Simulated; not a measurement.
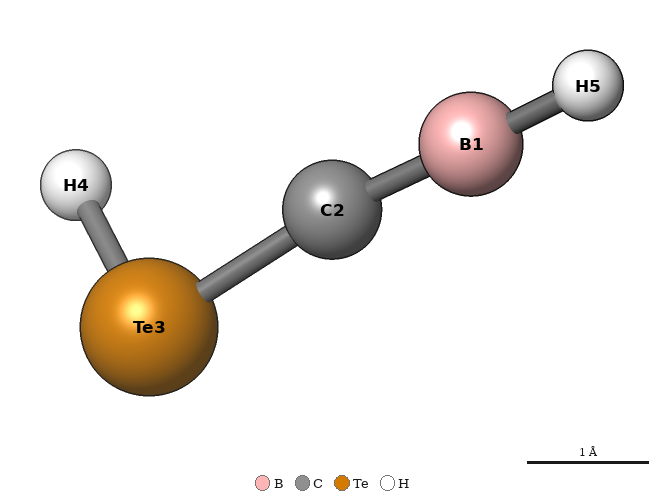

The atoms are numbered. The species has charge +1 and is a spin singlet. The computed structure is the end point of a PBE-D4/def2-SVP optimisation. No frequency run is at hand to confirm it as a minimum.

What are the angles C2–B1–H5, B1–C2–Te3, C2–Te3–H4?

```csv
angle,degrees
C2–B1–H5,178.5
B1–C2–Te3,171.4
C2–Te3–H4,98.1
```

The run behind this (5 atoms in its input) took 17 s on 2 threads of Intel Xeon Platinum 8259CL. The host was shared, and the program was a development build.
